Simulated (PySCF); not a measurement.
## Run report: Fe, atomic calculation

System: Fe, configuration 1s2 2s2 2p6 3s2 3p6 3d6 4s1 4p1, multiplicity 7.
Method: unrestricted r2SCAN, aug-cc-pVTZ plus 1 even-tempered diffuse shell per l, non-relativistic, point nucleus (PySCF).

### Input
```python
from pyscf import gto, scf, dft, mp, cc
import basis_set_exchange as bse
mol = gto.M(atom="Fe 0 0 0", charge=0, spin=6, symmetry="D2h",
            basis=gto.basis.parse(bse.get_basis("aug-cc-pVTZ", elements=["Fe"], fmt="nwchem", augment_diffuse=1)))
mf = dft.UKS(mol, xc="R2SCAN")
mf.irrep_nelec = {'Ag': (6, 3), 'B1g': (1, 1), 'B2g': (1, 0), 'B3g': (1, 0), 'B1u': (3, 2), 'B2u': (2, 2), 'B3u': (2, 2)}
mf.kernel()
```

The script is an equivalent of what the driver set up; the driver started from orbitals of its own, so the log can be shorter than this script's would be, and it computed the properties (radii, ⟨L²⟩, response) afterwards. It held the occupations shell by shell, which the script's counts by irreducible representation don't always enforce.

### Output (extracts)
```
damping factor = 0
level_shift factor = 0
DIIS = <class 'pyscf.scf.diis.CDIIS'>
diis_start_cycle = 1
diis_space = 10
diis_damp = 0
SCF conv_tol = 1e-09
SCF conv_tol_grad = None
number electrons alpha = 16  beta = 10
XC functionals = R2SCAN
    J. W. Furness, A. D. Kaplan, J. Ning, J. P. Perdew, and J. Sun.,  J. Phys. Chem. Lett. 11, 8208-8215 (2020)
    J. W. Furness, A. D. Kaplan, J. Ning, J. P. Perdew, and J. Sun.,  J. Phys. Chem. Lett. 11, 9248-9248 (2020)
    J. W. Furness, A. D. Kaplan, J. Ning, J. P. Perdew, and J. Sun.,  J. Phys. Chem. Lett. 11, 8208-8215 (2020)
    J. W. Furness, A. D. Kaplan, J. Ning, J. P. Perdew, and J. Sun.,  J. Phys. Chem. Lett. 11, 9248-9248 (2020)
cycle= 1 E= -1263.57522097648  delta_E= -0.0137  |g|= 0.0933  |ddm|= 0.724
cycle= 2 E= -1263.57244919073  delta_E= 0.00277  |g|= 0.154  |ddm|= 0.414
cycle= 3 E= -1263.57714720724  delta_E= -0.0047  |g|= 0.00232  |ddm|= 0.199
cycle= 4 E= -1263.57714993013  delta_E= -2.72e-06  |g|= 0.00175  |ddm|= 0.0257
cycle= 5 E= -1263.57715072344  delta_E= -7.93e-07  |g|= 0.000145  |ddm|= 0.00959
cycle= 6 E= -1263.57715073066  delta_E= -7.22e-09  |g|= 1.83e-05  |ddm|= 0.000494
cycle= 7 E= -1263.57715073081  delta_E= -1.52e-10  |g|= 8.88e-07  |ddm|= 4.21e-05
converged SCF energy = -1263.57715073081  <S^2> = 12.001441  2S+1 = 7.0004117
```

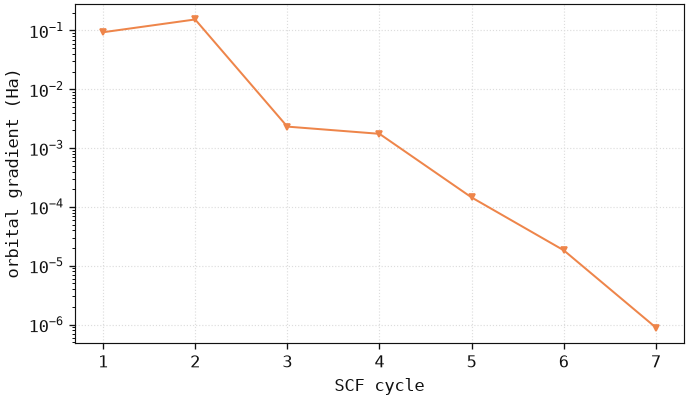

Figure 1. Convergence: orbital gradient against the SCF cycle. The residual falls almost steadily, with no more than small rises or pauses. It goes from 0.093 to 8.9×10⁻⁷ in 7 steps.

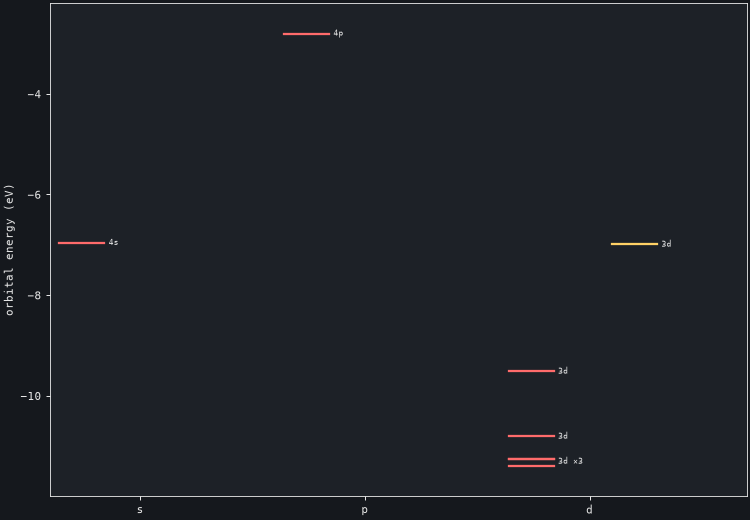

Figure 2. Orbital energies of the mean field, from the top down to −11.4 eV, by angular momentum, α spin at the left of each column and β at the right; ×n counts the orbitals under one label. Empty levels that the record names by l alone aren't drawn. The highest filled orbital is 4p α at −2.80 eV, the lowest empty one d β at −5.34 eV.

### Key numbers

- outcome: converged
- total energy: −1263.5772 hartree
- kinetic energy: 1262.0046 hartree
- ⟨S²⟩: 12.001
- ⟨L²⟩: 8.03
- SCF iterations: 7
- hardware: 1 CPU thread, shared host
- CPU time: 4.6 s (integrals apart)

### Notes

This is not the ground configuration of the species. ⟨L²⟩ departs from that of the intended term, so the determinant mixes terms.
